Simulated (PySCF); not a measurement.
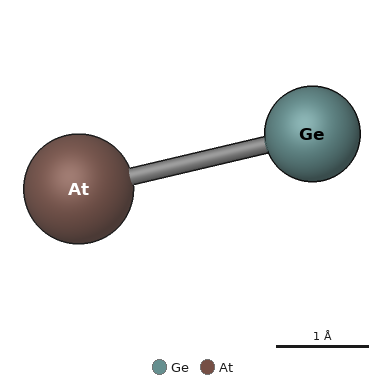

A diatomic species, drawn at its HF/cc-pVDZ(-PP) (UHF) bond length. Charge 0, doublet. Singly occupied orbitals: π↑. Program: PySCF 2.14.0; Ge cc-pVDZ-PP with ECP10, At cc-pVDZ-PP with ECP60; scalar-relativistic core potentials.

Give the equilibrium distance, the harmonic wavenumber and the dissociation energy to ground-configuration atoms with HF/cc-pVDZ(-PP) (UHF); TPSSh/cc-pVDZ(-PP) (UKS); r2SCAN/cc-pVDZ(-PP) (UKS).

The species is GeAt.

| level | r_e (Å) | ω_e (cm⁻¹) | D_e (eV) |
| --- | --- | --- | --- |
| HF/cc-pVDZ(-PP) (UHF) | 2.672 | 205 | 1.53 |
| TPSSh/cc-pVDZ(-PP) (UKS) | 2.642 | 211 | 2.96 |
| r2SCAN/cc-pVDZ(-PP) (UKS) | 2.634 | 214 | 2.94 |
